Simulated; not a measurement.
# States layer by layer in C/Co(0001)

The density of states of C/Co(0001), projected onto the atoms of each layer (PBE, 6 × 6 k-points in the plane). Symbols along the top name the layers, the dashed line is the Fermi level. The brightest or darkest 1 % of values share one colour.

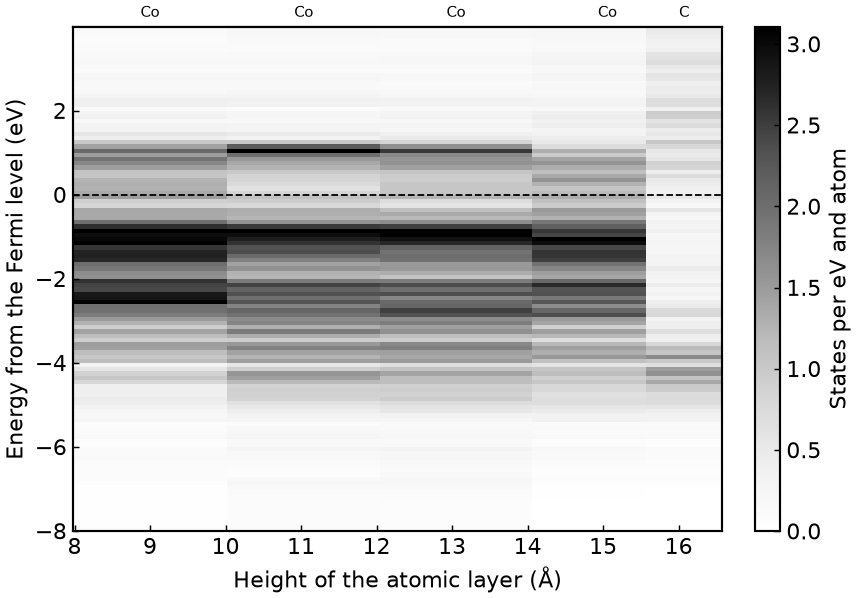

The filled C states in this window gather around −4.1 eV: 47 % of them lie within 0.75 eV of it. Within 1 eV of the Fermi level the Co layer at 9.0 Å has the most states, 1.64 per eV and atom, and the C layer at 16.1 Å (one atom a cell, where full layers have four) the fewest, 0.45. There is one C atom to 21.8 Å² of surface. C sits on the upper face alone, in fcc hollows; whether it would rather sit elsewhere isn't told here. The lower face is bare.

Values given without a source come from calculations.

Cost of the run (relaxation of atoms and DOS, PBE, spin-polarised, Co16C, 17 atoms, k-mesh 6×6×1, cutoff 420 eV): 8.9 min of wall time on 4 threads of Arm Neoverse V1, shared host.
